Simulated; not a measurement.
# CdH2 (model cell, started as CdI2 type): phonon inputs changed

Which inputs matter for the phonons of CdH2 (model cell, started as CdI2 type), and which break the run?

Calculated with an electronic-structure code; DFT PBEsol, scalar-relativistic, plane waves, PAW.

The structure was built from a prototype and need not be the compound's stable phase.

### 1. Starting point

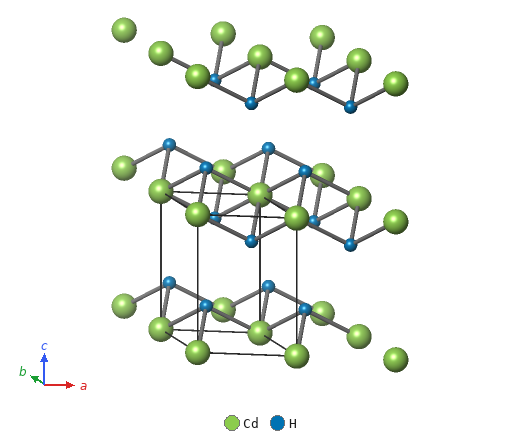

The starting structure, seen slightly off an axis (cadmium green, hydrogen blue). 2×2×2 cells are drawn. Bonds to atoms that aren't drawn are left out. Some periodic images of atoms are drawn too.

### 2. Modes at Γ

The cell comes from relaxations at this level that are not shown. The zone centre comes first: it holds the modes that light can see, as far as symmetry allows. The response to a homogeneous field gives the Born charges and the dielectric tensor, and its change with displacement the Raman tensors.

input.yaml

```yaml
crystal:
  lattice:
    - [3.1034231172, 0.0, 0.0]
    - [-1.5517115586, 2.6876432582, 0.0]
    - [0.0, 0.0, 4.4155095098]
  atoms:
    - { symbol: Cd, position: [0.0, 0.0, 0.0] }
    - { symbol: H, position: [0.3333333333, 0.6666666667, 0.2331933751] }
    - { symbol: H, position: [0.6666666667, 0.3333333333, 0.7668066249] }
kpoints:
  mp_grid: { grid: [9, 9, 6] }
hamiltonian:
  xc: pbesol
scf:
  occupations: { method: fixed }
output:
  eigenvalues: true
phonons:
  method: dfpt
  dielectric: true
  rigid_motions: translations
  raman: true
```

On the command line:

```bash
> dft run input.yaml --threads 4 --pin off --max-ram 7168MiB --backend cpu --events-out ev --progress --plain --runs-dir out
```

Numbers of over 12 decimals in the logs are rounded to 6 here.

The program printed:

```text
Engine: dft, x86_64-unknown-linux-gnu
Pseudopotentials: kind: paw
Pseudopotential: Cd, paw, valence charge 20, recommended cutoff 420 eV (normal), Cd.paw
Pseudopotential: H, paw, valence charge 1, recommended cutoff 420 eV (normal), H.paw
Functional definition: PBEsol
  exchange = pbesol_x
  correlation = pbesol_c
Crystal: 3 atoms, lattice volume = 36.829 Å³
Basis set: ecut = 420 eV, 699 PW (Γ), exchange–correlation on 48×48×60 points (8 copies of the dense FFT grid, shifted against one another)
Bands: 15, of which v1, the nominal top of the filled ones, is band 11 counted from 1 (10 counted from 0)
Symmetry: 12 space group operations
k-points: 140 of 486 (irreducible under 2 space group operations, time reversal used)
Non-local potential: Cd, projectors of the file, l = 0: 3, l = 1: 2, l = 2: 2, l = 3: 1
Non-local potential: H, projectors of the file, l = 0: 2, l = 1: 1
PAW form: soft (Blöchl's): semilocal exchange-correlation on the pseudo side does not see the compensation charge
PAW frozen core: Cd, regenerated for the run's functional, and the local potential with it (the file was generated under x = pbe(κ = 0.804, μ = 0.219515), c = pbe(β = 0.066725))
PAW one-centre angular grid: Cd, 590 points (default); XC on 64 Gauss nodes
PAW one-centre angular grid: H, 110 points (default); XC on 64 Gauss nodes
Initial density: superposition of atomic densities (neutral atoms: chi_scale 0, normalization atom), corrected by the library's trained network
Initial wavefunctions: pseudopotential atomic-orbital guess
Functional: x = pbesol(κ = 0.804, μ = 0.123457), c = pbesol(β = 0.046)
SCF iter   1: F=—  HF=-8214.195422 eV  |F-HF|=—  |Δ(HF+E_count)|=         —  Δρ=9.91e-3  dr2=2.52e-2  ethr=1.77e-3  ⟨swp⟩=4.4  Hψ=8677  notcnv=0  defer=267
preconditioner: auto → none  [insulator: Δε(μ)=0.978 eV  Ē_g=13.582 eV  n_scr=8 (ndim 8)  ℏωp=22.9 eV  f_vac=0.135  ε∞_Penn≈3.8]
SCF iter   2: F=—  HF=-8214.187867 eV  |F-HF|=—  |Δ(HF+E_count)|=   7.56e-3  Δρ=2.82e-3  dr2=1.94e-3  ethr=1.15e-4  ⟨swp⟩=3.0  Hψ=4483  notcnv=0  defer=277
SCF iter   3: F=—  HF=-8214.187351 eV  |F-HF|=—  |Δ(HF+E_count)|=   5.16e-4  Δρ=9.46e-4  dr2=3.09e-4  ethr=8.83e-6  ⟨swp⟩=2.1  Hψ=3254  notcnv=0  defer=277
SCF iter   4: F=—  HF=-8214.187254 eV  |F-HF|=—  |Δ(HF+E_count)|=   9.67e-5  Δρ=1.98e-4  dr2=4.44e-6  ethr=1.40e-6  ⟨swp⟩=2.0  Hψ=3328  notcnv=0  defer=277
SCF iter   5: F=—  HF=-8214.187259 eV  |F-HF|=—  |Δ(HF+E_count)|=   4.66e-6  Δρ=2.10e-5  dr2=9.56e-8  ethr=2.02e-8  ⟨swp⟩=2.0  Hψ=3640  notcnv=0  defer=1
SCF iter   6: F=—  HF=-8214.187252 eV  |F-HF|=—  |Δ(HF+E_count)|=   7.49e-6  Δρ=3.36e-6  dr2=3.44e-9  ethr=4.34e-10  ⟨swp⟩=2.0  Hψ=2385  notcnv=0
SCF iter   7: F=-8214.187252 eV  HF=-8214.187252 eV  |F-HF|=1.82e-11  |Δ(HF+E_count)|=   4.59e-9  Δρ=2.13e-7  dr2=9.24e-12  ethr=1.00e-12  ⟨swp⟩=6.0  Hψ=11730  notcnv=0
SCF 1 converged in 7 iterations: F = -8214.187252 eV  dr2 = 9.24e-12
  greatest PAW one-centre occupation: 1.000 electrons in one spin orbital (limit 2), on the Cd atom at site 0 (counted from 0), in its partial waves of l = 0
NSCF: frozen V_eff on 4 k-points
DFPT response loops at Γ: preconditioner auto → Resta (q_TF=auto, 2.504 Å⁻¹)  ε∞=7.5 (no band partly filled); β = 1.00, the filter's whole step (`scf.mixing.beta` (0.50) is not read by the response loops at its default; to damp them type it under 1.00, their step now; it binds the ground state too); Broyden in place of MSR1
── the response to a field inside a basis, on 14×14×10 k-points: an SCF that follows is theirs, and a resumed run solves both again ──
Bands: 12, of which v1, the nominal top of the filled ones, is band 11 counted from 1 (10 counted from 0)
k-points: 525 of 1960 (irreducible under 4 space group operations)
Initial density: handed on by an earlier stage of this run
Initial wavefunctions: pseudopotential atomic-orbital guess (no wavefunctions were taken with the density)
Eigensolver: Dense (525 Hₖ)
SCF iter   1: F=—  HF=-8214.186642 eV  |F-HF|=—  |Δ(HF+E_count)|=         —  Δρ=3.80e-4  dr2=8.74e-6  ethr=1.00e-1
preconditioner: auto → none  [insulator: Δε(μ)=1.161 eV  Ē_g=10.602 eV  n_scr=8 (ndim 8)  ℏωp=22.9 eV  f_vac=0.133  ε∞_Penn≈5.7]
SCF iter   2: F=—  HF=-8214.186646 eV  |F-HF|=—  |Δ(HF+E_count)|=   3.95e-6  Δρ=1.76e-4  dr2=2.45e-6  ethr=3.97e-8
SCF iter   3: F=—  HF=-8214.186648 eV  |F-HF|=—  |Δ(HF+E_count)|=   2.15e-6  Δρ=6.41e-5  dr2=7.76e-7  ethr=1.11e-8
SCF iter   4: F=—  HF=-8214.186648 eV  |F-HF|=—  |Δ(HF+E_count)|=   1.49e-7  Δρ=7.09e-6  dr2=5.07e-9  ethr=3.53e-9
SCF iter   5: F=-8214.186648 eV  HF=-8214.186648 eV  |F-HF|=9.82e-11  |Δ(HF+E_count)|=   6.85e-9  Δρ=9.49e-7  dr2=9.97e-11  ethr=2.31e-11
SCF 1 converged in 5 iterations: F = -8214.186648 eV  dr2 = 9.97e-11
DFPT response loops at Γ: preconditioner auto → Resta (q_TF=auto, 2.504 Å⁻¹)  ε∞=7.2 (no band partly filled); β = 1.00, the filter's whole step (`scf.mixing.beta` (0.50) is not read by the response loops at its default; to damp them type it under 1.00, their step now; it binds the ground state too); Broyden in place of MSR1
DFPT response loops at Γ: mixed as the last ones told, above
WARN: field response: ε∞ stands inside a basis, on 14×14×10 points; the force constants stand on the 9×9×6 k-mesh, whose period is 12.71 times the interband length at k = (0.2222, 0.3333, -0.1667), direct gap 2.795 eV, under 14: take them and everything formed from them as unconverged, and compare with a denser kpoints.mp_grid
SCF converged after 7 iterations
Free energy (F): -8214.187252 eV
Harris-Foulkes:  -8214.187252 eV  (|F-HF|=1.82e-11)
Internal energy: -8214.187252 eV  (E = F + TS)
E sigma→0 (E₀):  -8214.187252 eV
Fermi energy:    6.801969 eV
--- Per-component energies (eV) ---
  E_band       = -525.042614
  E_kinetic    = 529.667757
  E_local      = -4052.410973  (includes V_loc(G=0)·N_el)
  E_nonlocal   = 39.336371
  E_hartree    = 1870.770253
  E_xc         = -192.228870
  E_vxc        = -242.899804  (∫ρ·V_xc dr)
  E_paw        = -4014.524566  (= ΣΔE_a)
  E_vpaw       = -540.274283  (= ΣTr[D̂ρ^β])
  E_aug_tail   = -0.002127  (compensation charges beyond the density's cutoff)
  E_ewald      = -2395.137056
  E_core_change = 0.341960  (= ΣΔE_core)
  E_smearing   = -0.000000  (= −TS)
  E_closure    = 0.000000  (closes the sum)
  Σ components = -8214.187252   (vs F -8214.187252, Δ=0.00e0)
--- Band table (eV; the first three rows and the last of 140) ---
  k-point 0: bands = [... 7 lower, -0.7878, -0.7878, -0.7516, 4.4128, 11.4966, 16.8249, 18.2767, 21.2738]
  k-point 1: bands = [... 7 lower, -0.7898, -0.7898, -0.6284, 3.8932, 12.2318, 16.8842, 18.2557, 21.4339]
  k-point 2: bands = [... 7 lower, -0.7938, -0.7938, -0.2986, 2.9176, 13.7404, 16.5828, 18.8548, 21.7991]
  k-point 139: bands = [... 7 lower, -1.0340, -0.6799, 2.4157, 5.7294, 10.6886, 11.1384, 13.6166, 15.0741]
--- Phonons (Γ-DFPT): 4 representative perturbations + reference, on 140 of 486 k-points (Σ response iterations 16) ---
  k mesh reduced under 2 symmetry operations, with k and −k counted as one. Each operation leaves every solved perturbation unchanged. A smaller set is not considered because the run solves the response to a homogeneous field
  ASR residual: 3.765e-5 → 0.000e0 eV/Å²; symmetrization residual: 1.423e-6 eV/Å²
  ASR residual per site (eV/Å²): 3.76e-5 2.78e-5 2.78e-5
  Γ frequencies (cm⁻¹): 0.00 0.00 0.00 345.42 345.42 758.24 840.33 840.33 980.35
  ε∞ (high-frequency dielectric tensor):
        9.541089     0.000000     0.000000
        0.000000     9.541089     0.000000
        0.000000     0.000000     3.959248
  ε⁰ (static dielectric tensor: ions relaxed, cell fixed):
       51.075325    -0.000000    -0.000000
       -0.000000    51.075325     0.000000
       -0.000000     0.000000     4.972288
  ε⁰ − ε∞ (ionic part):
       41.534236    -0.000000    -0.000000
       -0.000000    41.534236     0.000000
       -0.000000     0.000000     1.013040
  softest optical mode at Γ: 345.42 cm⁻¹; the repairs (sum rule, projections) moved no ω² at Γ by more than (3.31 cm⁻¹)²
  Born effective charges Z* (e; rows j = field, columns β = displacement):
    site 0:
         2.71032   -0.00000   -0.00000
         0.00000    2.71032    0.00000
         0.00000   -0.00000    0.92916
    site 1:
        -1.35516    0.00000    0.00000
        -0.00000   -1.35516   -0.00000
        -0.00000    0.00000   -0.46458
    site 2:
        -1.35516    0.00000    0.00000
        -0.00000   -1.35516    0.00000
        -0.00000    0.00000   -0.46458
  Z* charge neutrality: 3.171e-3 e pre-enforcement
  solved inside a basis spanned on kpoints, on 14×14×10 k-points: ε∞ is read to err by 4.3e-2, Z* by 2.5e-2 e (field_mesh: kpoints solves on kpoints); Z* is corrected for what the basis lacks
  Raman tensors (in the event stream and the table raman_tensors.tsv): an entry may err by 2.9e-1 Å², one of the second-order susceptibility by 1.9e-20 pm/V (basis, points and sum rule); their sum over the sites missed zero by 8.882e-16 Å² ahead of its enforcement
  optical modes at Γ without the LO–TO term, one row a degenerate level:
      ω (cm⁻¹)  modes    IR ((D/Å)²/amu)  static Raman (Å⁴/amu)  depolarisation
        345.42      2           171.1447                 0.0000               —
        758.24      1            10.0571                 0.0000               —
        840.33      2             0.0000              2147.0691           0.750
        980.35      1             0.0000               722.7644           0.664
  optical modes at Γ + LO–TO along q̂ = [1.0000, 0.0000, 0.0000]:
      ω (cm⁻¹)  modes    IR ((D/Å)²/amu)  static Raman (Å⁴/amu)  depolarisation
        345.42      1            85.5724                 0.0000               —
        758.24      1            10.0571                 0.0000               —
        799.20      1            85.5724                 0.0000               —
        840.33      2             0.0000              2147.0691           0.750
        980.35      1             0.0000               722.7644           0.664
  optical modes at Γ + LO–TO along q̂ = [0.0000, 1.0000, 0.0000]:
      ω (cm⁻¹)  modes    IR ((D/Å)²/amu)  static Raman (Å⁴/amu)  depolarisation
        345.42      1            85.5724                 0.0000               —
        758.24      1            10.0571                 0.0000               —
        799.20      1            85.5724                 0.0000               —
        840.33      2             0.0000              2147.0691           0.750
        980.35      1             0.0000               722.7644           0.664
  optical modes at Γ + LO–TO along q̂ = [0.0000, 0.0000, 1.0000]:
      ω (cm⁻¹)  modes    IR ((D/Å)²/amu)  static Raman (Å⁴/amu)  depolarisation
        345.42      2           171.1447                 0.0000               —
        840.33      2             0.0000              2147.0691           0.750
        849.72      1            10.0571                 0.0000               —
        980.35      1             0.0000               722.7644           0.664
```

Elapsed: 2.6 min, on 4 threads of Intel Xeon 6975P-C (Granite Rapids), shared host; peak memory 2.4 GiB; 9.6 min of CPU time.

This step gave:

```yaml
gap_on_the_k_mesh: 1.070 eV
volume_per_atom: 12.28 Å³
sum_rule_residual_before_enforcement: 3.76e-5 eV/Å²
miss_of_the_charge_sum_rule: 0.003171 e
estimated_error_of_the_dielectric_tensor: 0.04299
estimated_error_of_the_born_charges: 0.02498 e
point_group: -3m
highest_optical_mode_at_the_zone_centre_no_lo_to_term: 980.4 cm⁻¹
lowest_optical_zone_centre_mode: 345.4 cm⁻¹
mean_high_frequency_dielectric_constant: 7.680
largest_born_charge_third_of_the_trace: 2.117 e
mean_static_dielectric_constant: 35.71
top_of_the_zone_centre_spectrum_with_the_field: 980.4 cm⁻¹
```

Without the LO-TO term. Patterns of degenerate modes are one choice out of their space. Modes at Γ, with each element's share of the kinetic energy:

| mode | frequency (cm⁻¹) | symmetry | Cd % | H % |
| --- | --- | --- | --- | --- |
| 1 | 0.0 | acoustic | 98 | 2 |
| 2 | 0.0 | acoustic | 98 | 2 |
| 3 | 0.0 | acoustic | 98 | 2 |
| 4 | 345.4 | Eu | 2 | 98 |
| 5 | 345.4 | Eu | 2 | 98 |
| 6 | 758.2 | A2u | 2 | 98 |
| 7 | 840.3 | Eg | 0 | 100 |
| 8 | 840.3 | Eg | 0 | 100 |
| 9 | 980.4 | A1g | 0 | 100 |

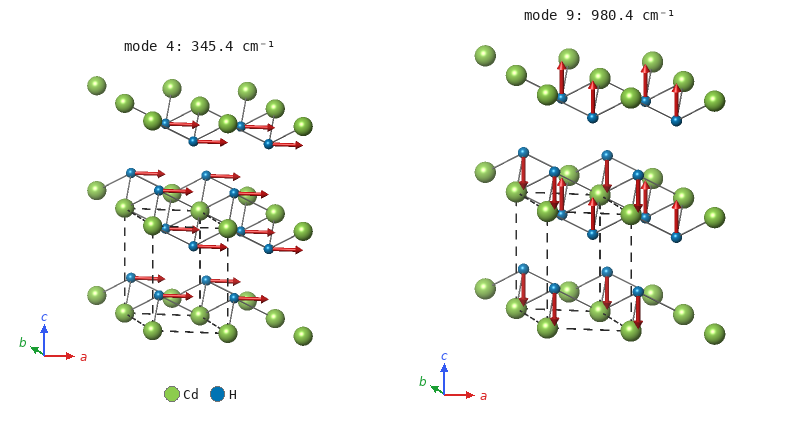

Displacement patterns of modes 4 and 9 at Γ; arrows are exaggerated. Bonds to atoms that aren't drawn are left out. 2×2×2 cells are drawn. Some periodic images of atoms are drawn too.

Before it was imposed, the acoustic sum rule was missed by 3.8e-5 eV/Å² and the charge sum rule by 0.0032 e. Small misses are needed for a sound result but don't prove that mesh and cutoff are converged. The lowest optical mode is real, 345 cm⁻¹.

The log warns of the k mesh: “the force constants stand on the 9×9×6 k-mesh, whose period is 12.71 times the interband length at k = (0.2222, 0.3333, -0.1667), direct gap 2.795 eV, under 14: take them and everything formed from them as unconverged”.

### 3. Phonons on a q mesh

Stability and thermal properties need the whole zone. Linear response on a 3×3×2 q mesh gives force constants as far as a supercell of that size would, and the tensors from the zone-centre run are typed in so that the long-range dipole term is interpolated apart.

input.yaml, the sections that differ from step 2:

```yaml
phonons:
  method: dfpt
  qmesh: [3, 3, 2]
  temperatures: { t_max: 1000, t_step: 50 }
  qpath:
    path:
      - [[0.0, 0.0, 0.0], [0.5, 0.0, 0.0], [0.33333333, 0.33333333, 0.0], [0.0, 0.0, 0.0], [0.0, 0.0, 0.5], [0.5, 0.0, 0.5], [0.33333333, 0.33333333, 0.5], [0.0, 0.0, 0.5]]
      - [[0.5, 0.0, 0.5], [0.5, 0.0, 0.0]]
      - [[0.33333333, 0.33333333, 0.5], [0.33333333, 0.33333333, 0.0]]
    npoints: 10
  non_analytic_term:
    high_frequency_dielectric_tensor: [[9.5411, 0.0, 0.0], [0.0, 9.5411, 0.0], [0.0, 0.0, 3.9592]]
    born_effective_charges:
      - { species: Cd, tensor: [[2.7103, 0.0, 0.0], [0.0, 2.7103, 0.0], [0.0, 0.0, 0.9292]] }
      - { species: H, tensor: [[-1.3552, 0.0, 0.0], [0.0, -1.3552, 0.0], [0.0, 0.0, -0.4646]] }
      - { species: H, tensor: [[-1.3552, 0.0, 0.0], [0.0, -1.3552, 0.0], [0.0, 0.0, -0.4646]] }
    source: "zone-centre run at this cell"
# crystal, kpoints, hamiltonian, scf, output: as in step 2
```

The program printed:

```text
Warning: phonons: the dynamical matrix that this run interpolates holds no multipole term above the dipole-dipole one, and a site of this crystal is no centre of inversion, so its interpolated transverse optical and acoustic branches and sound speeds can stay off near Gamma, and the density of states and the thermodynamics with them. What a run solves at a wave vector of phonons.qpoints, Gamma apart, where the deck admits one, is free of this, and under fd what a larger phonons.supercell samples
[...]
Crystal: 3 atoms, lattice volume = 36.829 Å³
Basis set: ecut = 420 eV, 699 PW (Γ), exchange–correlation on 48×48×60 points (8 copies of the dense FFT grid, shifted against one another)
Bands: 15, of which v1, the nominal top of the filled ones, is band 11 counted from 1 (10 counted from 0)
Symmetry: 12 space group operations
k-points: 62 of 486
[...]
SCF iter   1: F=—  HF=-8214.195428 eV  |F-HF|=—  |Δ(HF+E_count)|=         —  Δρ=9.91e-3  dr2=2.52e-2  ethr=1.77e-3  ⟨swp⟩=4.5  Hψ=3856  notcnv=0  defer=114
[...]
SCF iter   7: F=-8214.187252 eV  HF=-8214.187252 eV  |F-HF|=2.18e-11  |Δ(HF+E_count)|=   4.63e-9  Δρ=2.12e-7  dr2=9.28e-12  ethr=1.00e-12  ⟨swp⟩=6.0  Hψ=5208  notcnv=0
SCF 1 converged in 7 iterations: F = -8214.187252 eV  dr2 = 9.28e-12
[...]
NSCF: frozen V_eff on 62 k-points
[...]
DFPT response loops at q = (0, 0, 0) (fractional): preconditioner auto → Resta (q_TF=auto, 2.504 Å⁻¹)  ε∞=7.5 (no band partly filled); β = 1.00, the filter's whole step (`scf.mixing.beta` (0.50) is not read by the response loops at its default; to damp them type it under 1.00, their step now; it binds the ground state too); Broyden in place of MSR1
[...]
SCF converged after 7 iterations
Free energy (F): -8214.187252 eV
[...]
Internal energy: -8214.187252 eV  (E = F + TS)
E sigma→0 (E₀):  -8214.187252 eV
Fermi energy:    6.801969 eV
[...]
--- Band table (eV; the first three rows and the last of 62) ---
  k-point 0: bands = [... 7 lower, -0.7878, -0.7878, -0.7516, 4.4128, 11.4966, 16.8249, 18.2767, 21.2738]
  k-point 1: bands = [... 7 lower, -0.7898, -0.7898, -0.6284, 3.8932, 12.2318, 16.8842, 18.2557, 21.4339]
  k-point 2: bands = [... 7 lower, -0.7938, -0.7938, -0.2986, 2.9176, 13.7404, 16.5828, 18.8548, 21.7991]
  k-point 61: bands = [... 7 lower, -1.1662, -0.7984, 5.5335, 5.5335, 8.7202, 11.5849, 11.7289, 11.7289]
--- Phonons (Γ-DFPT): 4 representative perturbations + reference (Σ response iterations 16) ---
  ASR residual: 4.072e-5 → 0.000e0 eV/Å²; symmetrization residual: 6.382e-7 eV/Å²
  ASR residual per site (eV/Å²): 4.07e-5 2.82e-5 2.82e-5
  Γ frequencies (cm⁻¹): 0.00 0.00 0.00 345.42 345.42 758.24 840.33 840.33 980.35
--- Phonons (arbitrary-q DFPT): 6 irreducible q on the 3×3×2 mesh ---
  q = [0.0000, 0.0000, 0.0000] (star 1, of the zone-centre solve; hermiticity 3.05e-7, symmetrization 4.78e-12): -0.00 0.00 0.00 345.42 345.42 758.24 840.33 840.33 980.35
  q = [0.0000, 0.0000, -0.5000] (star 1, 4 solved perturbations in 404 linear systems a pass and spin channel, the states on 140 of 486 k-point pairs; hermiticity 3.00e-7, symmetrization 3.29e-12): 19.59 19.59 34.60 405.90 405.90 836.08 836.08 862.91 975.18
  q = [0.0000, 0.3333, 0.0000] (star 6, 6 solved perturbations on 270 of 486 k-point pairs; hermiticity 1.44e-7, symmetrization 1.35e-12): 23.64 36.57 130.43 229.99 650.48 813.51 882.01 942.59 962.65
[...]
sum rule: each row above includes the acoustic sum rule's correction from the zone centre's row sums; it moved no ω² by more than (2.76 cm⁻¹)²
  mesh force constants: q→R imaginary residual 1.50e-16; ASR residual 4.072e-5 → 0.000e0 eV/Å²; symmetrization residual 2.665e-15 eV/Å²
  interpolated dispersion: 94 rows × 9 modes
  density of states and harmonic sums: on the 24×24×14 q-mesh, interpolated from the force constants of a 3×3×2 supercell (with the dipole–dipole term of supplied tensors)
  largest difference from the sums on the solved wave vectors: F 1.83e-2 eV, S 1.91e-5 and C_V 1.20e-5 eV/K
  zero-point energy: 0.294315 eV/cell   skipped modes (ω ≤ 0): 293, of them read as no rigid motion or as one in doubt: 290 (4.034e-1 modes/cell left out, lowest -40.29 cm⁻¹)   left out of the sums: 4.49e-2 of the cell's modes: C_V's classical limit lies that fraction below 3 k_B per atom; for a crystal, a wire or a layer, F and S can be off by more, and a phonons.interpolated_qmesh denser along its periods is the remedy for the sampling
```

It took 39 s on 4 threads; peak memory 0.71 GiB; 2.4 min of CPU time.

This step gave:

* sum-rule residual before enforcement: 4.07e-5 eV/Å²
* lowest frequency on the path: -40.29 cm⁻¹
* highest frequency on the path or at a solved wavevector: 998.5 cm⁻¹
* lowest mode on the q mesh (acoustic modes at Γ apart): -40.29 cm⁻¹

Frequencies (cm⁻¹) solved at each irreducible wavevector; negative means imaginary. Frequencies by wavevector, by row:

| q in reciprocal lattice units | star | mode 1 | mode 2 | mode 3 | mode 4 | mode 5 | mode 6 | mode 7 | mode 8 | mode 9 |
| --- | --- | --- | --- | --- | --- | --- | --- | --- | --- | --- |
| 0 0 0 | 1 | 0 | 0 | 0 | 345.4 | 345.4 | 758.2 | 840.3 | 840.3 | 980.4 |
| 0 0 -0.5 | 1 | 19.6 | 19.6 | 34.6 | 405.9 | 405.9 | 836.1 | 836.1 | 862.9 | 975.2 |
| 0 0.3333 0 | 6 | 23.6 | 36.6 | 130.4 | 230 | 650.5 | 813.5 | 882 | 942.6 | 962.6 |
| 0 0.3333 -0.5 | 6 | 37.3 | 42.5 | 128.6 | 293 | 623.3 | 799.2 | 869.2 | 947.9 | 964 |
| 0.3333 0.3333 0 | 2 | -40.3 | 110.3 | 110.3 | 560.5 | 560.5 | 777.3 | 932.7 | 932.7 | 998.5 |
| 0.3333 0.3333 -0.5 | 2 | -35 | 108.2 | 108.2 | 479.2 | 479.2 | 775.9 | 948.4 | 948.4 | 989.7 |

Symmetry leaves 6 wavevectors to solve. The lowest mode among them, the acoustic zeros apart, lies at q = (0.333, 0.333, 0) and is imaginary, 40.3i cm⁻¹, so the energy falls along it.

[end of part 1 of 2]

[Logs are printed without paths, hosts, clocks, repeated set-up lines and the standing remarks that a program may print on its own settings, such as how far it seeks lower states.]

[Hosts, paths, dates, database ids (printed as entryN), source tags and the programs' standing remarks are cut or masked in the printed files.]
